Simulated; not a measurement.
**OF$_{2}$ (SMILES FOF): density, localisation and related maps**

```xyz
3

F     0.0000    1.0874   -0.2608
O     0.0000    0.0000    0.5901
F     0.0000   -1.0874   -0.2608
```

Geometry: PBE0-D4/def2-TZVP.

These are results of an electronic-structure code, RKS PBE0-D4/def2-TZVPP, not measurements.

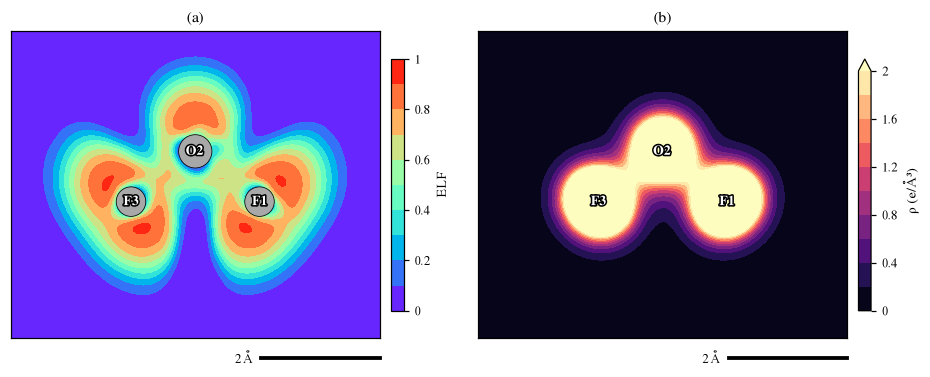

Figure 1. (a) electron localisation function; (b) total electron density on the molecular plane. Grey discs cover the atomic cores in the ELF map.

> Describe what can be read from this map.

- The section cuts through F and O sites.
- O–F (1.38 Å): ρ at the midpoint is about 2.2 e/Å³; the ELF peaks at about 0.70 between the atoms.
- The ELF also peaks beside F3, F1 and O2, away from the bonds: lone-pair regions.

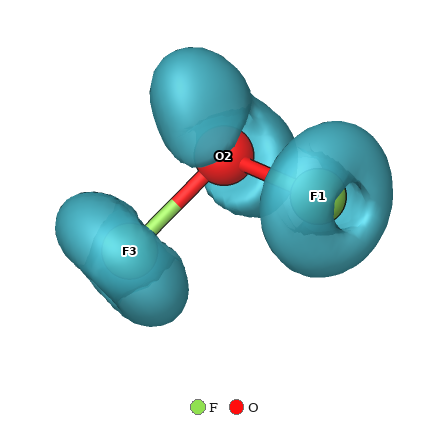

Figure 2. Isosurface of the electron localisation function at 0.8 (cyan), seen at a tilt. Core shells and regions of very low density are left out.

> Describe the localisation domains.

The surface consists of one lobe on O, pointing away from the bonds (lone pairs, which may merge into one lobe) and two regions wrapped around F (its lone pairs, merged into a ring or cap).

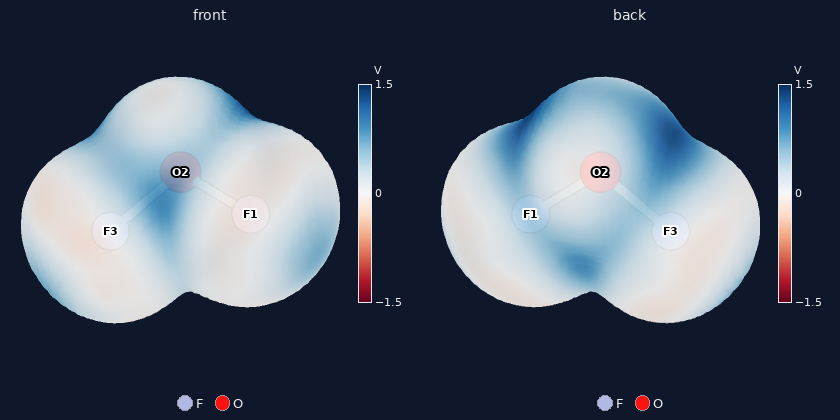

Figure 3. The electrostatic potential painted on the density surface at 0.004 e/bohr³, seen from the front and from behind; red is negative and blue positive.

> Where is the surface potential most negative and most positive?

The most negative region (about −0.1 V) lies over F1 and F3, the most positive (about +1.3 V, or +30 kcal/mol for a unit charge) over O2.

Timing: a run of the PBE0-D4/def2-TZVPP single point behind this (3 atoms in its input) took 0.45 s of wall time on 2 threads of AMD EPYC 7R13. Launch command: `dft run in.yaml --threads 2 --pin off --events-out ev --progress --plain --max-ram 32768MiB --backend cpu`. The host was shared, and the program was a development build.
